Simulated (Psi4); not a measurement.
Geometry relaxation of C$_{2}$Si (charge +1) (part 3 of 3)

The same run, continued: C$_{2}$Si (Silicon dicarbide), charge +1, multiplicity 2; r2SCAN/6-31G, UKS, dispersion D4 (Psi4 1.11). The starting geometry was optimised with r2SCAN/6-31G.

What the program printed, continued
```
 ------------------------------------------------------------------------------------

	total time  =          4 seconds =       0.07 minutes

         ------------------------------------------------------------
                                   SCF GRAD
         ------------------------------------------------------------

  ==> Geometry <==

    Molecular point group: c1
    Full point group: Cs

    Geometry (in Angstrom), charge = 1, multiplicity = 2:

       Center              X                  Y                   Z               Mass
    ------------   -----------------  -----------------  -----------------  -----------------
         C            1.001963443985     1.660493744018     0.000000000000    12.000000000000
         C            0.353342988021     0.586257863150    -0.000000000000    12.000000000000
         SI          -0.581324655656    -0.963687675007     0.000000000000    27.976926534650

  Nuclear repulsion =   54.243895461401650

   => Molecular Quadrature <=

    Radial Scheme          =       TREUTLER
    Pruning Scheme         =           NONE
    Nuclear Scheme         =       TREUTLER

    Blocking Scheme        =         OCTREE
    BS radius alpha        =              1
    Pruning alpha          =              1
    Radial Points          =             75
    Spherical Points       =            302
    Total Points           =          64662
    Total Blocks           =            554
    Max Points             =            255
    Max Functions          =             30
    Weights Tolerance      =       1.00E-15

  -Total Gradient:
     Atom            X                  Y                   Z
    ------   -----------------  -----------------  -----------------
       1        0.000027451556     0.000033625690    -0.000000000000
       2       -0.000632461695    -0.001027791883     0.000000000000
       3        0.000637639284     0.001049262778     0.000000000000

	total time  =          1 seconds =       0.02 minutes

    			-----------------------------------------

    			 OPTKING 3.0: for geometry optimizations

    			        with contributions from

    			-----------------------------------------

	                            ===> Fragment 1 <==

	 Z (Atomic Numbers)          Masses                          Geom
	       6.000000            12.000000          1.89343650  3.13787841  0.00000000
	       6.000000            12.000000          0.66772148  1.10786680 -0.00000000
	      14.000000            27.976927         -1.09854439 -1.82110578  0.00000000

	 - Coordinate -           - BOHR/RAD -       - ANG/DEG -
	 R(1,2)           =         2.371355           1.254867
	 R(2,3)           =         3.420318           1.809954
	 L(1,2,3)         =         3.141032         179.967890
	 l(1,2,3)         =         3.141593         180.000000

	        --- Internal Coordinate Step in ANG or DEG, aJ/ANG or AJ/DEG ---
	-------------------------------------------------------------------------------
	           Coordinate      Previous         Force          Change          New
	           ----------      --------        ------          ------        ------
	               R(1,2)       1.25487       -0.00018       -0.00001       1.25486
	               R(2,3)       1.80995        0.00994        0.00234       1.81229
	             L(1,2,3)     179.96789        0.00000        0.00391     179.97180
	             l(1,2,3)     180.00000       -0.00000       -0.00000     180.00000
	-------------------------------------------------------------------------------

	                                 ==> Convergence Check <==

	Measures of convergence in internal coordinates in au.

	Criteria marked as inactive (o), active & met (*), and active & unmet ( ).

	----------------------------------------------------------------------------------------------
	   Step    Total Energy     Delta E     Max Force     RMS Force      Max Disp      RMS Disp
	----------------------------------------------------------------------------------------------
	  Convergence Criteria     1.00e-06 *    3.00e-04 *             o    1.20e-03 *             o
	----------------------------------------------------------------------------------------------
	     3    -365.04423675   -8.57e-05      1.21e-03      6.03e-04 o    4.42e-03      2.21e-03 o  ~
	----------------------------------------------------------------------------------------------

Next Geometry in Ang
	Fragment 1 (Ang)

	    C   1.0023471012   1.6611677802   0.0000000000
	    C   0.3537757207   0.5869108276   0.0000000000
	   Si  -0.5821410456  -0.9650146757  -0.0000000000

    Structure for next step:
    Molecular point group: c1
    Full point group: Cs

    Geometry (in Angstrom), charge = 1, multiplicity = 2:

    C            1.002598047201     1.661575680299     0.000000000000
    C            0.354026666714     0.587318727706     0.000000000000
    SI          -0.581890099572    -0.964606775610    -0.000000000000

gradient() will perform analytic gradient computation.

  ==> Geometry <==

    Molecular point group: c1
    Full point group: Cs

    Geometry (in Angstrom), charge = 1, multiplicity = 2:

       Center              X                  Y                   Z               Mass
    ------------   -----------------  -----------------  -----------------  -----------------
         C            1.002598047201     1.661575680299     0.000000000000    12.000000000000
         C            0.354026666714     0.587318727706     0.000000000000    12.000000000000
         SI          -0.581890099572    -0.964606775610    -0.000000000000    27.976926534650

  Running in c1 symmetry.

  Rotational constants: A = 14986778.78205  B =      0.19525  C =      0.19525 [cm^-1]
  Rotational constants: A = 449292324857.30988  B =   5853.34270  C =   5853.34262 [MHz]
  Nuclear repulsion =   54.201232545700051

  Charge       = 1
  Multiplicity = 2
  Electrons    = 25
  Nalpha       = 13
  Nbeta        = 12

   => Auxiliary Basis Set <=

  Basis Set: (6-31G AUX)
    Blend: CC-PVDZ-JKFIT
    Number of shells: 84
    Number of basis functions: 292
    Number of Cartesian functions: 292
    Spherical Harmonics?: false
    Max angular momentum: 3

  Cached 100.0% of DFT collocation blocks in 0.128 [GiB].

  Minimum eigenvalue in the overlap matrix is 3.5315950628E-03.
  Reciprocal condition number of the overlap matrix is 9.3201898102E-04.
    Using symmetric orthogonalization.

  ==> Iterations <==

                           Total Energy        Delta E     RMS |[F,P]|

   @DF-UKS iter   0:  -365.04343403187028   -3.65043e+02   1.48463e-04
   @DF-UKS iter   1:  -365.04423640346170   -8.02372e-04   2.10024e-05 DIIS
   @DF-UKS iter   2:  -365.04423285906483    3.54440e-06   6.93420e-05 DIIS
   @DF-UKS iter   3:  -365.04423676496270   -3.90590e-06   1.06785e-05 DIIS
   @DF-UKS iter   4:  -365.04423682539368   -6.04310e-08   2.74138e-06 DIIS
   @DF-UKS iter   5:  -365.04423683175031   -6.35663e-09   2.84643e-07 DIIS
   @DF-UKS iter   6:  -365.04423683199809   -2.47780e-10   1.50082e-07 DIIS
   @DF-UKS iter   7:  -365.04423683214429   -1.46201e-10   9.11014e-08 DIIS
   @DF-UKS iter   8:  -365.04423683215862   -1.43245e-11   1.69694e-08 DIIS
   @DF-UKS iter   9:  -365.04423683215919   -5.68434e-13   4.95548e-09 DIIS
  Energy and wave function converged.

  ==> Post-Iterations <==

   Electrons on quadrature grid:
      Nalpha   =   12.9999998911 ; deviation = -1.089e-07
      Nbeta    =   11.9999998285 ; deviation = -1.715e-07
      Ntotal   =   24.9999997197 ; deviation = -2.803e-07

   @Spin Contamination Metric:   1.095667531E-01
   @S^2 Expected:                7.500000000E-01
   @S^2 Observed:                8.595667531E-01
   @S   Expected:                5.000000000E-01
   @S   Observed:                5.000000000E-01

    Orbital Energies [Eh]
    ---------------------

    Alpha Occupied:

       1A    -66.190819     2A    -10.411816     3A    -10.316744
       4A     -5.555732     5A     -3.899686     6A     -3.899686
       7A     -3.892209     8A     -1.001524     9A     -0.788930
      10A     -0.626842    11A     -0.545363    12A     -0.545363
      13A     -0.531195

    Alpha Virtual:

      14A     -0.394781    15A     -0.394781    16A     -0.220401
      17A     -0.220401    18A     -0.144016    19A     -0.040879
      20A      0.069692    21A      0.071871    22A      0.071871
      23A      0.199060    24A      0.335807    25A      0.335807
      26A      0.402258    27A      0.459410    28A      0.459411
      29A      0.558777    30A      0.730473    31A      1.037824

    Beta Occupied:

       1A    -66.191083     2A    -10.385450     3A    -10.318103
       4A     -5.556024     5A     -3.900550     6A     -3.900550
       7A     -3.891714     8A     -0.976822     9A     -0.785351
      10A     -0.543424    11A     -0.527953    12A     -0.527953

    Beta Virtual:

      13A     -0.420711    14A     -0.383694    15A     -0.383694
      16A     -0.188972    17A     -0.188972    18A     -0.143092
      19A     -0.041829    20A      0.072704    21A      0.072704
      22A      0.080873    23A      0.237685    24A      0.360358
      25A      0.360358    26A      0.478565    27A      0.478565
      28A      0.505033    29A      0.589116    30A      0.727554
      31A      1.064631

    Final Occupation by Irrep:
              A
    DOCC [    12 ]
    SOCC [     1 ]
    NA   [    13 ]
    NB   [    12 ]

  @DF-UKS Final Energy:  -365.04423683215919

   => Energetics <=

    Nuclear Repulsion Energy =             54.2012325457000514
    One-Electron Energy =                -602.7516815122828575
    Two-Electron Energy =                 214.6954235248092004
    DFT Exchange-Correlation Energy =     -31.1887891155456352
    Empirical Dispersion Energy =          -0.0004222748398728
    VV10 Nonlocal Energy =                  0.0000000000000000
    Total Energy =                       -365.0442368321591857

  UHF NO Occupations:
  HONO-2 :   11  A 1.9726939
  HONO-1 :   12  A 1.9726939
  HONO-0 :   13  A 1.0000000
  LUNO+0 :   14  A 0.0273061
  LUNO+1 :   15  A 0.0273061
  LUNO+2 :   16  A 0.0006712
  LUNO+3 :   17  A 0.0002018

Computation Completed

Properties will be evaluated at   0.000000,   0.000000,   0.000000 [a0]

Properties computed using the SCF density matrix

 Multipole Moments:

 ------------------------------------------------------------------------------------
     Multipole            Electronic (a.u.)      Nuclear  (a.u.)        Total (a.u.)
 ------------------------------------------------------------------------------------

 L = 1.  Multiply by 2.5417464519 to convert [e a0] to [Debye]
 Dipole X            :         -0.1957568           -0.0126859           -0.2084428
 Dipole Y            :         -0.3249616           -0.0210296           -0.3459912
 Dipole Z            :          0.0000000           -0.0000000            0.0000000
 Magnitude           :                                                    0.4039286

 ------------------------------------------------------------------------------------

	total time  =          5 seconds =       0.08 minutes

         ------------------------------------------------------------
                                   SCF GRAD
         ------------------------------------------------------------

  ==> Geometry <==

    Molecular point group: c1
    Full point group: Cs

    Geometry (in Angstrom), charge = 1, multiplicity = 2:

       Center              X                  Y                   Z               Mass
    ------------   -----------------  -----------------  -----------------  -----------------
         C            1.002598047201     1.661575680299     0.000000000000    12.000000000000
         C            0.354026666714     0.587318727706     0.000000000000    12.000000000000
         SI          -0.581890099572    -0.964606775610    -0.000000000000    27.976926534650

  Nuclear repulsion =   54.201232545700051

   => Molecular Quadrature <=

    Radial Scheme          =       TREUTLER
    Pruning Scheme         =           NONE
    Nuclear Scheme         =       TREUTLER

    Blocking Scheme        =         OCTREE
    BS radius alpha        =              1
    Pruning alpha          =              1
    Radial Points          =             75
    Spherical Points       =            302
    Total Points           =          64662
    Total Blocks           =            554
    Max Points             =            255
    Max Functions          =             30
    Weights Tolerance      =       1.00E-15

  -Total Gradient:
     Atom            X                  Y                   Z
    ------   -----------------  -----------------  -----------------
       1        0.000028558398     0.000036912186     0.000000000000
       2       -0.000095561296    -0.000140044255     0.000000000000
       3        0.000099091503     0.000157194769    -0.000000000000

	total time  =          0 seconds =       0.00 minutes

    			-----------------------------------------

    			 OPTKING 3.0: for geometry optimizations

    			        with contributions from

    			-----------------------------------------

	                            ===> Fragment 1 <==

	 Z (Atomic Numbers)          Masses                          Geom
	       6.000000            12.000000          1.89463572  3.13992297  0.00000000
	       6.000000            12.000000          0.66901344  1.10987154  0.00000000
	      14.000000            27.976927         -1.09961292 -1.82284262 -0.00000000

	 - Coordinate -           - BOHR/RAD -       - ANG/DEG -
	 R(1,2)           =         2.371341           1.254860
	 R(2,3)           =         3.424741           1.812295
	 L(1,2,3)         =         3.141100         179.971798
	 l(1,2,3)         =         3.141593         180.000000

	        --- Internal Coordinate Step in ANG or DEG, aJ/ANG or AJ/DEG ---
	-------------------------------------------------------------------------------
	           Coordinate      Previous         Force          Change          New
	           ----------      --------        ------          ------        ------
	               R(1,2)       1.25486       -0.00021       -0.00002       1.25484
	               R(2,3)       1.81229        0.00136        0.00032       1.81262
	             L(1,2,3)     179.97180        0.00000        0.00309     179.97489
	             l(1,2,3)     180.00000        0.00000        0.00000     180.00000
	-------------------------------------------------------------------------------

	                                 ==> Convergence Check <==

	Measures of convergence in internal coordinates in au.

	Criteria marked as inactive (o), active & met (*), and active & unmet ( ).

	----------------------------------------------------------------------------------------------
	   Step    Total Energy     Delta E     Max Force     RMS Force      Max Disp      RMS Disp
	----------------------------------------------------------------------------------------------
	  Convergence Criteria     1.00e-06 *    3.00e-04 *             o    1.20e-03 *             o
	----------------------------------------------------------------------------------------------
	     4    -365.04423683   -8.29e-08 *    1.65e-04 *    8.36e-05 o    6.10e-04 *    3.07e-04 o  ~
	----------------------------------------------------------------------------------------------

Next Geometry in Ang
	Fragment 1 (Ang)

	    C   1.0026343671   1.6616660525   0.0000000000
	    C   0.3541077956   0.5874021699  -0.0000000000
	   Si  -0.5820075484  -0.9647805901  -0.0000000000

    Final optimized geometry and variables:
    Molecular point group: c1
    Full point group: Cs

    Geometry (in Angstrom), charge = 1, multiplicity = 2:

    C            1.002598047201     1.661575680299     0.000000000000
    C            0.354026666714     0.587318727706     0.000000000000
    SI          -0.581890099572    -0.964606775610    -0.000000000000

    Psi4 run time: 0:00:24.72

[set-up sections that repeat, and orbital energies of the middle runs, are left out above]
```

Standard output
```
Optimizer: Optimization complete!
```

Trajectory as extended XYZ (Å, eV, eV/Å), 4 frames, from step=0 to step=3
```
3
Properties=species:S:1:pos:R:3:forces:R:3 step=0 energy=-9933.18233
C     1.1945    1.3968    0.7838   -1.4310  -2.9093  -1.0644
C     0.6468    0.2831    0.3764    2.3462   4.7730   1.7454
Si   -0.0777   -1.1927   -0.1628   -0.9180  -1.8694  -0.6831
3
Properties=species:S:1:pos:R:3:forces:R:3 step=1 energy=-9933.35739
C     1.1926    1.3930    0.7824    0.0445   0.0912   0.0331
C     0.6670    0.3242    0.3914    0.1085   0.2198   0.0806
Si   -0.0855   -1.2087   -0.1686   -0.1540  -0.3132  -0.1146
3
Properties=species:S:1:pos:R:3:forces:R:3 step=2 energy=-9933.35972
C     1.1959    1.3998    0.7848   -0.0012  -0.0017  -0.0008
C     0.6698    0.3298    0.3935    0.0264   0.0526   0.0195
Si   -0.0881   -1.2140   -0.1706   -0.0266  -0.0537  -0.0198
3
Properties=species:S:1:pos:R:3:forces:R:3 step=3 energy=-9933.35973
C     1.1964    1.4008    0.7852   -0.0012  -0.0019  -0.0008
C     0.6704    0.3309    0.3939    0.0040   0.0072   0.0029
Si   -0.0886   -1.2149   -0.1709   -0.0042  -0.0080  -0.0031
```

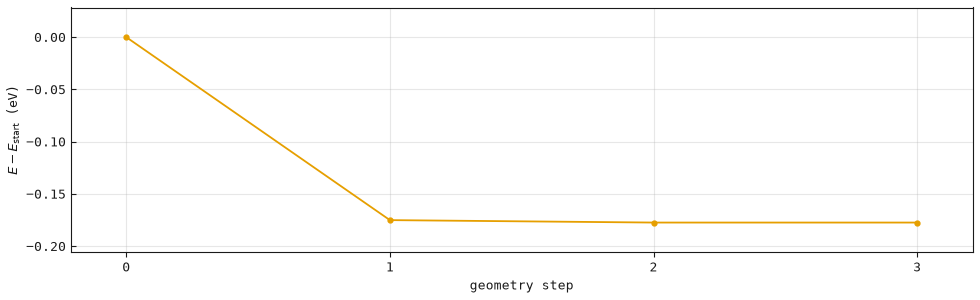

Figure 1. Progress of the relaxation, step by step (steps are counted from 0).

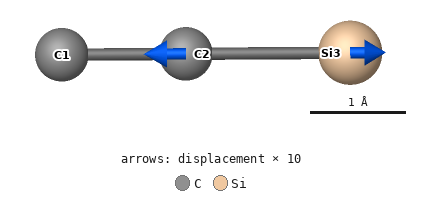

Figure 2. The starting structure with the displacements as blue arrows, magnified 10 times (ball-and-stick view, seen at a tilt). The two geometries are laid on each other by the best rigid fit. The largest move after the best rigid fit is that of C2, 0.044 Å. By element the largest moves are C 0.044 Å, Si 0.038 Å. Among the contacts that change: C2–Si3 1.730 → 1.812 Å, C1–C2 1.306 → 1.255 Å. After 3 geometry steps the energy has fallen by 0.177 eV. Largest force component: 4.8 eV/Å at the start, 0.008 eV/Å at the end. (Atoms are counted from 1 in the order of the input.)

This output came from the following input.

The input (input.in)
```
memory 1.6 GB

molecule {
  1 2
  C      1.194485     1.396777     0.783760
  C      0.646839     0.283124     0.376402
  Si    -0.077659    -1.192686    -0.162761
  symmetry c1
}

set {
  basis 6-31G
  reference uks
}

result, w = optimize('r2scan-d4', return_wfn=True)
```

Command:
```bash
psi4 -n 1 input.in input.out
```

Key numbers

- outcome: converged
- total energy: −365.044237 hartree
- dispersion energy: −0.000422 hartree
- ⟨S²⟩: 0.860
- hardware: 1 thread of Intel Xeon @ 2.90GHz (Ice Lake), 192 GiB of memory available, shared host
- wall time: 26 s
- peak memory: 0.35 GiB

Notes

Also noted for this run: spin contaminated. ⟨S²⟩ is 0.86 against 0.75 for a pure state: the solution is spin-contaminated.
